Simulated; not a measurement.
# SiGe5: from a guess to a relaxed structure, part 2 of 3

Where does this trial cell of SiGe5 go when cell and atoms are let free?

DFT PBE, scalar-relativistic, plane waves, PAW. The steps go on from the part before.

## Step 3: Coarse relaxation

input.yaml

```yaml
crystal:
  lattice:
    - [2.9741705, 0.0, 0.0]
    - [0.0, 2.9741705, 0.0]
    - [0.0, 0.0, 12.61833679]
  atoms:
    - { symbol: Si, position: [0.5, 0.5, 0.5] }
    - { symbol: Ge, position: [0.0, 0.0, 0.0] }
    - { symbol: Ge, position: [0.5, 0.5, 0.16666667] }
    - { symbol: Ge, position: [0.0, 0.0, 0.33333333] }
    - { symbol: Ge, position: [0.0, 0.0, 0.66666667] }
    - { symbol: Ge, position: [0.5, 0.5, 0.83333333] }
basis:
  ecutwfc: 420
kpoints:
  mp_grid: { grid: [6, 6, 2] }
hamiltonian:
  xc: pbe
scf:
  occupations: { method: gaussian, width: 0.1 }
  lower_state_search: "off"
output:
  forces: true
  stress: true
  eigenvalues: true
relax:
  adjacent_minimum: "off"
  f_tol: 0.04
  max_steps: 70
  cell: { stress_tol: 0.4 }
```

Command:

```console
$ dft run input.yaml --threads 1 --pin off --max-ram 2560MiB --backend cpu --events-out ev --progress --plain --runs-dir out
```

Log:

```text
Warning: RAYON_NUM_THREADS=1 ignored (pool sized by the plan → 1); use --threads N
Engine: dft, x86_64-unknown-linux-gnu
Pseudopotentials: kind: paw
Pseudopotential: Si, paw, valence charge 4, recommended cutoff 420 eV (normal), Si.paw
Pseudopotential: Ge, paw, valence charge 14, recommended cutoff 420 eV (normal), Ge.paw
Functional definition: PBE
  parameter kappa = 0.804
  parameter beta = 0.06672455060314922
  exchange = pbe_x(kappa = kappa, mu = beta*pi^2/3)
  correlation = pbe_c(beta = beta)
Crystal: 6 atoms, lattice volume = 111.618 Å³
Basis set: ecut = 420 eV, 2111 PW (Γ), exchange–correlation on 40×40×180 points (8 copies of the dense FFT grid, shifted against one another)
Bands: 45, of which v1, the nominal top of the filled ones, is band 37 counted from 1 (36 counted from 0)
Symmetry: 16 space group operations
Space group: P4/mmm (ITA 123), of the structure as read, at distance tolerance 4.8e-5 Å
k-points: 20 of 72
Non-local potential: Si, projectors of the file, l = 0: 2, l = 1: 2, l = 2: 2
Non-local potential: Ge, projectors of the file, l = 0: 2, l = 1: 2, l = 2: 3, l = 3: 1
PAW form: soft (Blöchl's): semilocal exchange-correlation on the pseudo side does not see the compensation charge
PAW one-centre angular grid: Si, 110 points (default); XC on 64 Gauss nodes
PAW one-centre angular grid: Ge, 590 points (default); XC on 64 Gauss nodes
Initial density: superposition of atomic densities (neutral atoms: chi_scale 0, normalization atom), corrected by the library's trained network
Initial wavefunctions: pseudopotential atomic-orbital guess
Functional: x = pbe(κ = 0.804, μ = 0.2195149727645171), c = pbe(β = 0.06672455060314922)
SCF iter   1: F=—  HF=-22107.923456 eV  |F-HF|=—  |Δ(HF+E_count)|=         —  Δρ=2.20e-3  dr2=1.21e-1  ethr=1.77e-3  ⟨swp⟩=6.3  Hψ=7236  notcnv=0  defer=31
automatic band count: the SCF goes on with 53 bands, as 45 were too few: the levels above may hold too much charge
preconditioner: auto → Kerker (q_TF=auto, 2.548 Å⁻¹)  [metal: Δε(μ)=0.035 eV  Ē_g=23.598 eV  σ=0.100 eV  W_gap=0.19  n_scr=30 (ndim 8)  ℏωp=30.2 eV  f_vac=0.000  D(μ)=6.13/eV (n_scr^D=68)]
SCF iter   2: F=—  HF=-22107.918489 eV  |F-HF|=—  |Δ(HF+E_count)|=   4.97e-3  Δρ=1.18e-3  dr2=3.14e-2  ethr=1.63e-4  ⟨swp⟩=1.0  Hψ=1220  notcnv=0  defer=41
SCF iter   3: F=—  HF=-22107.917561 eV  |F-HF|=—  |Δ(HF+E_count)|=   9.28e-4  Δρ=4.63e-4  dr2=2.19e-4  ethr=4.24e-5  ⟨swp⟩=1.0  Hψ=889  notcnv=0  defer=41
SCF iter   4: F=—  HF=-22107.917397 eV  |F-HF|=—  |Δ(HF+E_count)|=   1.64e-4  Δρ=2.07e-4  dr2=5.28e-5  ethr=2.96e-7  ⟨swp⟩=2.0  Hψ=1622  notcnv=0  defer=41
SCF iter   5: F=—  HF=-22107.917592 eV  |F-HF|=—  |Δ(HF+E_count)|=   1.95e-4  Δρ=6.00e-5  dr2=2.40e-5  ethr=7.13e-8  ⟨swp⟩=2.2  Hψ=1188  notcnv=0  defer=41
SCF iter   6: F=—  HF=-22107.917591 eV  |F-HF|=—  |Δ(HF+E_count)|=   1.13e-6  Δρ=1.48e-5  dr2=5.66e-7  ethr=3.24e-8  ⟨swp⟩=2.0  Hψ=1479  notcnv=0  defer=41
SCF iter   7: F=—  HF=-22107.917591 eV  |F-HF|=—  |Δ(HF+E_count)|=   3.09e-8  Δρ=1.03e-5  dr2=3.14e-7  ethr=1.35e-10  ⟨swp⟩=9.5  Hψ=4757  notcnv=0
SCF iter   8: F=-22107.917591 eV  HF=-22107.917591 eV  |F-HF|=7.26e-8  |Δ(HF+E_count)|=   1.18e-7  Δρ=3.65e-6  dr2=5.39e-8  ethr=1.35e-10  ⟨swp⟩=2.6  Hψ=3233  notcnv=0
SCF 1 converged in 8 iterations: F = -22107.917591 eV  dr2 = 5.39e-8
relax step   1: F+E_penalty+E_count = -22107.91759102 eV  Δ(F+E_penalty+E_count) = +0.000e0 eV  max|allowed force component| = 4.716e-1 eV/Å  Δτ_max = 0.0000 Å  P = +1.296 GPa  Ω = 111.618 Å³  (8 SCF iters, dr2 threshold 1.00e-7 eV, accepted)
Crystal: 6 atoms, lattice volume = 114.738 Å³
Basis set: ecut = 420 eV, 2249 PW (Γ), exchange–correlation on 40×40×180 points (8 copies of the dense FFT grid, shifted against one another)
Bands: 53, of which v1, the nominal top of the filled ones, is band 37 counted from 1 (36 counted from 0)
Initial density: handed on by an earlier stage of this run
Initial wavefunctions: those handed on with the density
iter 1 solved again at ethr=3.16e-4 eV; its pass at ethr=3.10e-3 eV (dr2=2.34e-1 eV) is discarded
SCF iter   1: F=—  HF=-22108.212120 eV  |F-HF|=—  |Δ(HF+E_count)|=         —  Δρ=5.66e-3  dr2=2.37e-1  ethr=3.16e-4  ⟨swp⟩=2.1  Hψ=4834  notcnv=0
preconditioner: auto → Kerker (q_TF=auto, 2.536 Å⁻¹)  [metal: Δε(μ)=0.050 eV  Ē_g=23.462 eV  σ=0.100 eV  W_gap=0.27  n_scr=28 (ndim 8)  ℏωp=29.8 eV  f_vac=0.000  D(μ)=3.87/eV (n_scr^D=28)]
SCF iter   2: F=—  HF=-22108.201127 eV  |F-HF|=—  |Δ(HF+E_count)|=   1.10e-2  Δρ=3.35e-3  dr2=8.57e-2  ethr=3.16e-4  ⟨swp⟩=1.0  Hψ=1060  notcnv=0
SCF iter   3: F=—  HF=-22108.194935 eV  |F-HF|=—  |Δ(HF+E_count)|=   6.19e-3  Δρ=5.98e-4  dr2=1.59e-3  ethr=1.16e-4  ⟨swp⟩=1.0  Hψ=1060  notcnv=0
SCF iter   4: F=—  HF=-22108.194755 eV  |F-HF|=—  |Δ(HF+E_count)|=   1.79e-4  Δρ=2.90e-4  dr2=1.46e-4  ethr=2.14e-6  ⟨swp⟩=2.0  Hψ=1634  notcnv=0
SCF iter   5: F=—  HF=-22108.194845 eV  |F-HF|=—  |Δ(HF+E_count)|=   8.99e-5  Δρ=8.99e-5  dr2=1.32e-5  ethr=1.98e-7  ⟨swp⟩=2.0  Hψ=1785  notcnv=0
SCF iter   6: F=—  HF=-22108.194842 eV  |F-HF|=—  |Δ(HF+E_count)|=   3.45e-6  Δρ=1.61e-5  dr2=1.01e-6  ethr=1.79e-8  ⟨swp⟩=2.0  Hψ=1257  notcnv=0
SCF iter   7: F=-22108.194842 eV  HF=-22108.194842 eV  |F-HF|=6.19e-8  |Δ(HF+E_count)|=   5.80e-9  Δρ=5.73e-6  dr2=5.07e-8  ethr=8.11e-10  ⟨swp⟩=6.3  Hψ=3999  notcnv=0
SCF 2 converged in 7 iterations: F = -22108.194842 eV  dr2 = 5.07e-8
relax step   2: F+E_penalty+E_count = -22108.19484185 eV  Δ(F+E_penalty+E_count) = -2.773e-1 eV  max|allowed force component| = 2.429e-1 eV/Å  Δτ_max = 0.1947 Å  P = -1.269 GPa  Ω = 114.738 Å³  energy of the carried Pulay correction = -6.661e-4 eV  (7 SCF iters, dr2 threshold 6.00e-7 eV, accepted)
Crystal: 6 atoms, lattice volume = 111.069 Å³
Basis set: ecut = 420 eV, 2191 PW (Γ), exchange–correlation on 40×40×180 points (8 copies of the dense FFT grid, shifted against one another)
iter 1 solved again at ethr=3.01e-4 eV; its pass at ethr=3.10e-3 eV (dr2=2.23e-1 eV) is discarded
SCF iter   1: F=—  HF=-22108.376902 eV  |F-HF|=—  |Δ(HF+E_count)|=         —  Δρ=4.81e-3  dr2=2.24e-1  ethr=3.01e-4  ⟨swp⟩=2.1  Hψ=4931  notcnv=0
preconditioner: auto → Kerker (q_TF=auto, 2.550 Å⁻¹)  [metal: Δε(μ)=0.053 eV  Ē_g=23.626 eV  σ=0.100 eV  W_gap=0.28  n_scr=28 (ndim 8)  ℏωp=30.3 eV  f_vac=0.000  D(μ)=4.07/eV (n_scr^D=28)]
SCF iter   2: F=—  HF=-22108.365921 eV  |F-HF|=—  |Δ(HF+E_count)|=   1.10e-2  Δρ=2.94e-3  dr2=8.83e-2  ethr=3.01e-4  ⟨swp⟩=1.0  Hψ=1060  notcnv=0
SCF iter   3: F=—  HF=-22108.359576 eV  |F-HF|=—  |Δ(HF+E_count)|=   6.35e-3  Δρ=6.21e-4  dr2=3.97e-4  ethr=1.19e-4  ⟨swp⟩=1.0  Hψ=1060  notcnv=0
SCF iter   4: F=—  HF=-22108.359617 eV  |F-HF|=—  |Δ(HF+E_count)|=   4.10e-5  Δρ=2.88e-4  dr2=1.27e-4  ethr=5.36e-7  ⟨swp⟩=2.0  Hψ=1801  notcnv=0
SCF iter   5: F=—  HF=-22108.359572 eV  |F-HF|=—  |Δ(HF+E_count)|=   4.44e-5  Δρ=1.06e-4  dr2=5.22e-5  ethr=1.71e-7  ⟨swp⟩=2.0  Hψ=1530  notcnv=0
SCF iter   6: F=—  HF=-22108.359567 eV  |F-HF|=—  |Δ(HF+E_count)|=   5.04e-6  Δρ=2.44e-5  dr2=1.53e-6  ethr=7.05e-8  ⟨swp⟩=1.4  Hψ=1074  notcnv=0
SCF iter   7: F=-22108.359567 eV  HF=-22108.359567 eV  |F-HF|=1.13e-7  |Δ(HF+E_count)|=   1.97e-9  Δρ=7.26e-6  dr2=5.35e-8  ethr=8.11e-10  ⟨swp⟩=6.2  Hψ=4260  notcnv=0
the search or the solves at the SCF's close seem to have found levels that the self-consistency loop had missed (the run counts 1). By its estimate they hold under 1e-12 electrons; where the run keeps them, the occupations were computed again with them
SCF 3 converged in 7 iterations: F = -22108.359567 eV  dr2 = 5.35e-8
relax step   3: F+E_penalty+E_count = -22108.35956703 eV  Δ(F+E_penalty+E_count) = -1.647e-1 eV  max|allowed force component| = 1.065e-1 eV/Å  Δτ_max = 0.1245 Å  P = +1.242 GPa  Ω = 111.069 Å³  energy of the carried Pulay correction = +1.192e-4 eV  (7 SCF iters, dr2 threshold 6.00e-7 eV, accepted)
[... 12 lines left out ...]
relax step   4: F+E_penalty+E_count = -22108.39473066 eV  Δ(F+E_penalty+E_count) = -3.516e-2 eV  max|allowed force component| = 6.227e-1 eV/Å  Δτ_max = 0.0410 Å  P = +1.126 GPa  Ω = 111.444 Å³  energy of the carried Pulay correction = +3.759e-5 eV  (7 SCF iters, dr2 threshold 6.00e-7 eV, accepted)
[... 12 lines left out ...]
relax step   5: F+E_penalty+E_count = -22108.51759142 eV  Δ(F+E_penalty+E_count) = -1.229e-1 eV  max|allowed force component| = 3.078e-1 eV/Å  Δτ_max = 0.1204 Å  P = +0.301 GPa  Ω = 111.920 Å³  energy of the carried Pulay correction = -6.536e-5 eV  (6 SCF iters, dr2 threshold 6.00e-7 eV, accepted)
[... 11 lines left out ...]
relax step   6: F+E_penalty+E_count = -22108.53998860 eV  Δ(F+E_penalty+E_count) = -2.240e-2 eV  max|allowed force component| = 2.394e-1 eV/Å  Δτ_max = 0.1287 Å  P = -1.157 GPa  Ω = 113.473 Å³  energy of the carried Pulay correction = -3.983e-4 eV  (6 SCF iters, dr2 threshold 6.00e-7 eV, accepted)
[... 11 lines left out ...]
relax step   7: F+E_penalty+E_count = -22108.52625015 eV  Δ(F+E_penalty+E_count) = +1.374e-2 eV  max|allowed force component| = 1.257e-1 eV/Å  Δτ_max = 0.0444 Å  P = +0.633 GPa  Ω = 110.512 Å³  energy of the carried Pulay correction = +2.406e-4 eV  (6 SCF iters, dr2 threshold 6.00e-7 eV, rejected (line search))
[... 13 lines left out ...]
relax step   8: F+E_penalty+E_count = -22108.57022045 eV  Δ(F+E_penalty+E_count) = -3.023e-2 eV  max|allowed force component| = 7.054e-2 eV/Å  Δτ_max = 0.0701 Å  P = -0.057 GPa  Ω = 111.849 Å³  energy of the carried Pulay correction = -5.002e-5 eV  (8 SCF iters, accepted)
[... 10 lines left out ...]
relax step   9: F+E_penalty+E_count = -22108.57581654 eV  Δ(F+E_penalty+E_count) = -5.596e-3 eV  max|allowed force component| = 3.472e-2 eV/Å  Δτ_max = 0.0114 Å  P = +0.000 GPa  Ω = 111.842 Å³  energy of the carried Pulay correction = -4.844e-5 eV  (5 SCF iters, dr2 threshold 6.00e-7 eV, accepted)
Basis set: ecut = 420 eV, 2235 PW (Γ), exchange–correlation on 48×48×144 points (8 copies of the dense FFT grid, shifted against one another)
Initial wavefunctions: pseudopotential atomic-orbital guess (no wavefunctions were taken with the density)
iter 1 solved again at ethr=5.79e-7 eV; its pass at ethr=3.10e-3 eV (dr2=4.29e-4 eV) is discarded
SCF iter   1: F=—  HF=-22108.526155 eV  |F-HF|=—  |Δ(HF+E_count)|=         —  Δρ=3.62e-3  dr2=3.76e-4  ethr=5.79e-7  ⟨swp⟩=3.6  Hψ=6430  notcnv=0
preconditioner: auto → Kerker (q_TF=auto, 2.547 Å⁻¹)  [metal: Δε(μ)=0.013 eV  Ē_g=23.633 eV  σ=0.100 eV  W_gap=0.07  n_scr=28 (ndim 8)  ℏωp=30.2 eV  f_vac=0.000  D(μ)=2.01/eV (n_scr^D=6)]
SCF iter   2: F=—  HF=-22108.570732 eV  |F-HF|=—  |Δ(HF+E_count)|=   4.46e-2  Δρ=1.84e-3  dr2=9.58e-5  ethr=5.08e-7  ⟨swp⟩=3.0  Hψ=1834  notcnv=0
SCF iter   3: F=—  HF=-22108.585791 eV  |F-HF|=—  |Δ(HF+E_count)|=   1.51e-2  Δρ=3.25e-4  dr2=4.50e-6  ethr=1.29e-7  ⟨swp⟩=2.1  Hψ=1367  notcnv=0
SCF iter   4: F=—  HF=-22108.586228 eV  |F-HF|=—  |Δ(HF+E_count)|=   4.37e-4  Δρ=2.19e-5  dr2=7.43e-7  ethr=6.08e-9  ⟨swp⟩=2.0  Hψ=1636  notcnv=0
SCF iter   5: F=—  HF=-22108.586229 eV  |F-HF|=—  |Δ(HF+E_count)|=   6.88e-8  Δρ=8.27e-6  dr2=1.77e-7  ethr=1.00e-9  ⟨swp⟩=1.6  Hψ=1374  notcnv=0
SCF iter   6: F=—  HF=-22108.586229 eV  |F-HF|=—  |Δ(HF+E_count)|=   2.25e-8  Δρ=3.40e-6  dr2=3.79e-8  ethr=2.39e-10  ⟨swp⟩=1.0  Hψ=1060  notcnv=0
SCF iter   7: F=—  HF=-22108.586229 eV  |F-HF|=—  |Δ(HF+E_count)|=   2.30e-9  Δρ=1.35e-6  dr2=6.22e-9  ethr=5.12e-11  ⟨swp⟩=1.0  Hψ=1060  notcnv=0
SCF iter   8: F=-22108.586229 eV  HF=-22108.586229 eV  |F-HF|=1.16e-9  |Δ(HF+E_count)|=  4.18e-10  Δρ=6.06e-7  dr2=1.58e-9  ethr=5.19e-12  ⟨swp⟩=5.7  Hψ=3010  notcnv=0
SCF 10 converged in 8 iterations: F = -22108.586229 eV  dr2 = 1.58e-9
relax step  10: F+E_penalty+E_count = -22108.58622851 eV  Δ(F+E_penalty+E_count) = -1.041e-2 eV  max|allowed force component| = 3.486e-2 eV/Å  Δτ_max = 0.0000 Å  P = +0.218 GPa  Ω = 111.842 Å³  stress off target by 3.77e-1 GPa  SCF on the basis re-selected at this cell (its energy is not comparable with the rows above)  (8 SCF iters)
basis re-selected at this cell: Δ(F+E_penalty+E_count) = -1.041e-2 eV, ΔP = +0.217 GPa vs the last step (what re-selecting the basis moved, of the pressure what is left beyond the Pulay correction that the steps carried, after the strain that the cell walked since its last selection, with what the two solves' SCF thresholds leave and, on support functions, any second-order correction that the steps lacked; it is no measure of the basis error at this ecutwfc). The dense FFT grid was sized anew with the basis: this SCF ran on 24×24×72 points, the steps before it on 20×20×90, so part of this shift can come from that change (see relax.cell in the input reference). This SCF's stress stands 3.77e-1 GPa from its target on what of the cell is left free (relax.cell.stress_tol is 4.00e-1 GPa) and its largest allowed force component is 3.49e-2 eV/Å (relax.f_tol is 4.00e-2 eV/Å): within both
SCF converged after 8 iterations
Free energy (F): -22108.586229 eV
Harris-Foulkes:  -22108.586229 eV  (|F-HF|=1.16e-9)
Internal energy: -22108.576203 eV  (E = F + TS)
E sigma→0 (E₀):  -22108.581216 eV
Entropy (-TS):   -0.010025 eV (-1.671 meV/atom)
Fermi energy:    10.434371 eV
--- Per-component energies (eV) ---
  E_band       = -573.666904
  E_kinetic    = 588.741108
  E_local      = -11590.351221  (includes V_loc(G=0)·N_el)
  E_nonlocal   = 2100.395890
  E_hartree    = 5113.642930
  E_xc         = -433.051958
  E_vxc        = -369.042243  (∫ρ·V_xc dr)
  E_paw        = -10591.970017  (= ΣΔE_a)
  E_vpaw       = -1530.697481  (= ΣTr[D̂ρ^β])
  E_aug_tail   = 0.001476  (compensation charges beyond the density's cutoff)
  E_ewald      = -7295.984411
  E_smearing   = -0.010025  (= −TS)
  E_closure    = 0.000000  (closes the sum)
  Σ components = -22108.586229   (vs F -22108.586229, Δ=0.00e0)
--- Forces (eV/Å), atoms counted from 1 ---
  atom   1  Si     0.00000000     0.00000000     0.00000000
  atom   2  Ge    -0.00000000    -0.00000000     0.00000000
  atom   3  Ge     0.00000000    -0.00000000    -0.03486126
  atom   4  Ge     0.00000000    -0.00000000    -0.00641736
  atom   5  Ge    -0.00000000     0.00000000     0.00641736
  atom   6  Ge    -0.00000000     0.00000000     0.03486126
  max |Σ_I F_I| component: 1.01e-28 eV/Å
--- Stress (GPa, compression-positive) ---
        0.376826       0.000000       0.000000
        0.000000       0.376826       0.000000
        0.000000       0.000000      -0.101108
  P = ⅓ Tr σ = 0.2175 GPa (2.175 kbar)
--- Band table (eV; the first three rows and the last of 20) ---
  k-point 0: bands = ["-14.1062", "-14.1002", "-14.0924", "-14.0782", "-14.0782", "-14.0754", "-14.0754", "-14.0735", "-14.0688", "-14.0672", "-14.0655", "-14.0605", "-14.0507", "-14.0336", "-14.0287", "-14.0287", "-14.0272", "-14.0247", "-14.0215", "-14.0215", "-13.9664", "-13.9401", "-13.9240", "-13.9220", "-13.9220", "-2.4619", "-1.2991", "-0.9487", "2.5211", "3.1110", "8.1718", "9.1699", "10.6723", "10.6723", "11.8710", "11.8710", "12.2446", "12.4149", "12.4149", "12.4537", "14.4634", "14.7505", "15.6205", "15.6205", "16.0957", "16.2434", "16.2852", "16.2852", "16.3499", "16.9771", "19.5191", "19.9111", "19.9111"]
  k-point 1: bands = ["-14.1056", "-14.1011", "-14.0839", "-14.0834", "-14.0813", "-14.0813", "-14.0727", "-14.0710", "-14.0710", "-14.0669", "-14.0660", "-14.0610", "-14.0364", "-14.0354", "-14.0335", "-14.0335", "-14.0331", "-14.0250", "-14.0179", "-14.0179", "-13.9664", "-13.9401", "-13.9240", "-13.9221", "-13.9221", "-2.1695", "-2.0944", "0.4684", "0.5964", "5.4229", "5.8325", "10.8289", "10.8289", "10.9363", "10.9427", "11.2943", "11.2943", "13.7320", "13.7320", "13.8269", "13.8269", "13.9198", "13.9284", "14.7908", "15.9137", "16.2251", "16.5370", "18.0094", "18.2715", "18.2715", "18.3870", "18.4047", "18.4784"]
  k-point 2: bands = ["-14.0973", "-14.0926", "-14.0845", "-14.0819", "-14.0782", "-14.0760", "-14.0758", "-14.0689", "-14.0680", "-14.0680", "-14.0630", "-14.0620", "-14.0477", "-14.0358", "-14.0339", "-14.0314", "-14.0286", "-14.0259", "-14.0234", "-14.0173", "-13.9606", "-13.9393", "-13.9303", "-13.9233", "-13.9200", "-2.0753", "-0.9131", "-0.5665", "2.8507", "3.4513", "6.6380", "8.4878", "9.0377", "9.5742", "10.3277", "11.0538", "12.2354", "12.3874", "12.7819", "12.8672", "13.8589", "14.3220", "15.2187", "15.8397", "16.3920", "17.5216", "17.7378", "17.9086", "18.0421", "18.1895", "18.7341", "18.8303", "19.1958"]
  k-point 19: bands = ["-14.1116", "-14.1116", "-14.0950", "-14.0950", "-14.0865", "-14.0858", "-14.0840", "-14.0808", "-14.0465", "-14.0465", "-14.0397", "-14.0371", "-14.0234", "-14.0229", "-14.0208", "-14.0208", "-14.0181", "-14.0174", "-14.0167", "-14.0165", "-13.9568", "-13.9233", "-13.9203", "-13.9203", "-13.9142", "3.5067", "3.8983", "4.0301", "4.3124", "5.0510", "5.4896", "5.6239", "5.6239", "5.9851", "5.9851", "8.5718", "8.5718", "8.6824", "8.6824", "9.0318", "9.1053", "12.2672", "12.3715", "12.7701", "13.0395", "13.6931", "13.6931", "14.1693", "14.1693", "21.1967", "21.4610", "21.8356", "21.8356"]
--- Relaxed structure (9 steps of the walk, 8 accepted, 1 SCFs on fresh bases) ---
  F+E_penalty+E_count = -22108.58622851 eV   max|allowed force component| = 3.486e-2 eV/Å   (the final SCF, on the basis selected at the relaxed cell)
  cell:  # Å, volume = 111.8419 Å³
    - [3.2581186606709545, 2.6172853971971905e-33, -1.5376551708533495e-32]
    - [4.520765686067875e-33, 3.258118660670954, 2.7511238550084105e-33]
    - [-6.321823825755833e-32, 1.1672030017613064e-32, 10.535878190483306]
  atoms:
    - { symbol: Si, position: [0.5, 0.5000000000000001, 0.5] }
    - { symbol: Ge, position: [5.3441797371894434e-33, -1.763567298148211e-33, 2.978655264822012e-19] }
    - { symbol: Ge, position: [0.5, 0.5000000000000001, 0.1656132409700904] }
    - { symbol: Ge, position: [3.258227682660012e-33, 1.1160153355464584e-33, 0.34678627205928225] }
    - { symbol: Ge, position: [2.3192773368874703e-33, 1.1038737362476755e-33, 0.6532137279407179] }
    - { symbol: Ge, position: [0.5, 0.5000000000000001, 0.8343867590299096] }
```

Wall time 45 s (1 thread of Intel Xeon 6975P-C (Granite Rapids), shared host); peak memory 0.48 GiB.

The steps of the relaxation:

```csv
step,energy from step 1 (eV/cell),largest force component (eV/Å),pressure (GPa),volume (Å³)
1,0.0000,0.4716,1.30,111.62
2,-0.2773,0.2429,-1.27,114.74
3,-0.4420,0.1065,1.24,111.07
4,-0.4771,0.6227,1.13,111.44
5,-0.6000,0.3078,0.30,111.92
6,-0.6224,0.2394,-1.16,113.47
7,-0.6087,0.1257,0.63,110.51
8,-0.6526,0.0705,-0.06,111.85
9,-0.6582,0.0347,0.00,111.84
10,-0.6686,0.0349,0.22,111.84
```

Step 1 is the start. Step 10 repeats the geometry before it on a plane-wave basis chosen anew for that cell, so its energy need not be comparable with the rows above. Step 7 was tried and not accepted.

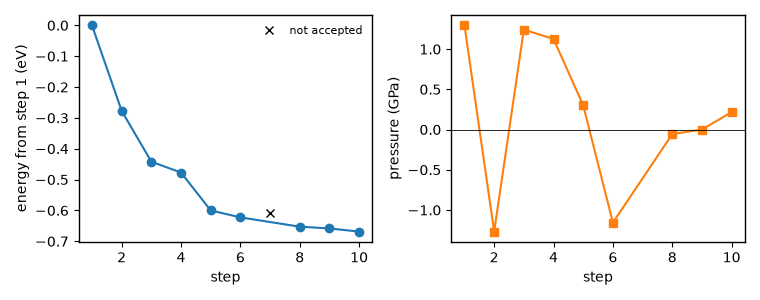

Energy and pressure along the relaxation.

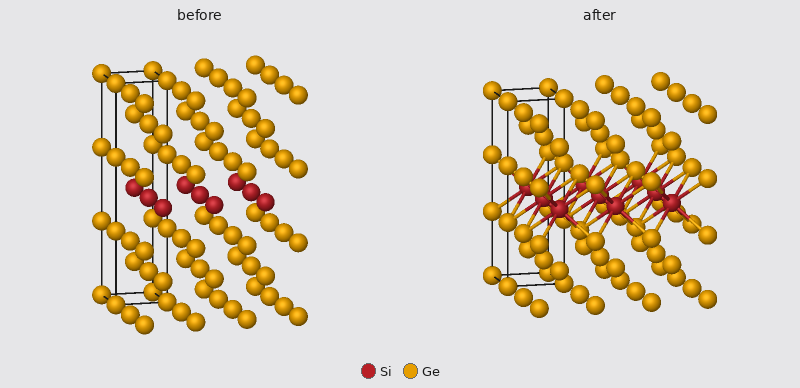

Before and after, at one scale.

|  | before | after | change |
| --- | --- | --- | --- |
| a (Å) | 2.974 | 3.258 | +9.5 % |
| b (Å) | 2.974 | 3.258 | +9.5 % |
| c (Å) | 12.618 | 10.536 | -16.5 % |
| volume (Å³/atom) | 18.60 | 18.64 | +0.2 % |
| shortest distance (Å) | 2.974 | 2.813 | -5.4 % |
| space group (0.01 Å) | P4/mmm | P4/mmm | same |

Forces and stress were held to the start's 16 operations: a distortion of lower symmetry was not tested.

(Part 2 of 3 ends here.)
